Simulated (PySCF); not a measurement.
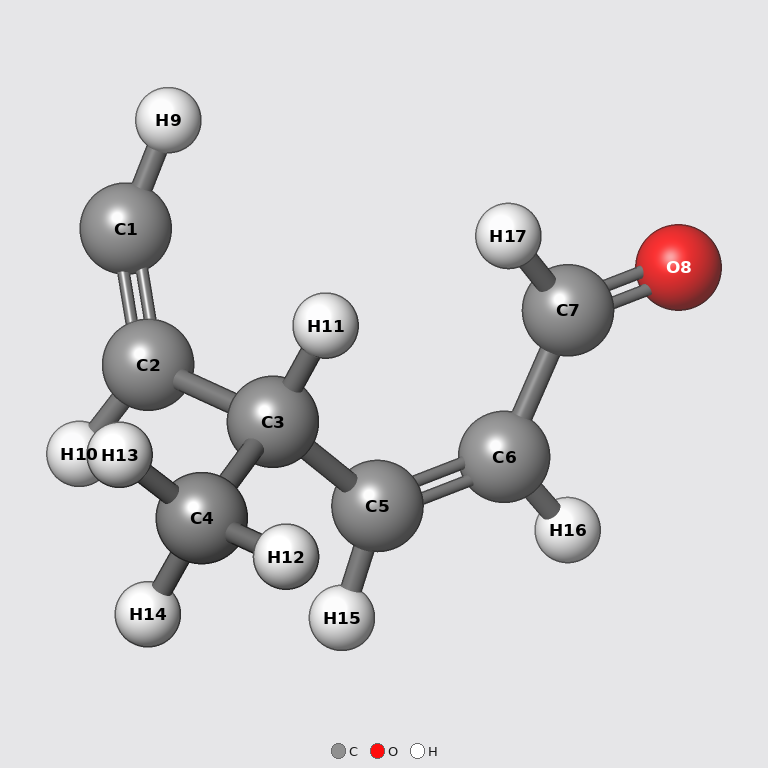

Charge 0, doublet. The computed structure is the end point of a GFN2-xTB optimisation. No frequency run is at hand to confirm it as a minimum. Method: UKS B3LYP, pcH-1 on C H O, non-relativistic (PySCF 2.14.0). Fermi-contact and spin-dipolar terms alone, no spin-orbit part.

**Which nucleus has the largest dipolar (anisotropic) hyperfine coupling?**

13C at C1: principal values −81.2, −60.5, 141.7 MHz.

List the isotropic and dipolar parts for the nuclei with the largest dipolar parts, one of each equivalent set.

| atom | isotope | a_iso (MHz) | dipolar part (MHz) |
| --- | --- | --- | --- |
| C1 | 13C | 278.8 | −81.2, −60.5, 141.7 |
| H9 | 1H | 19.7 | −32.9, −5.9, 38.7 |
| C3 | 13C | 83.4 | −9.8, −8.9, 18.7 |
| C2 | 13C | −22.4 | −17.8, 1.7, 16.0 |
| H10 | 1H | 115.7 | −5.9, −5.0, 11.0 |
| H11 | 1H | −6.3 | −6.6, −1.3, 7.9 |
| C6 | 13C | 2.1 | −2.2, −1.6, 3.7 |
| O8 | 17O | −0.8 | −3.7, 1.7, 1.9 |

The PySCF run behind this (17 atoms in its input) needed 78 s (wall time) on one thread of Arm Neoverse V2, with a peak memory of 1.1 GiB. The host was shared with other jobs.
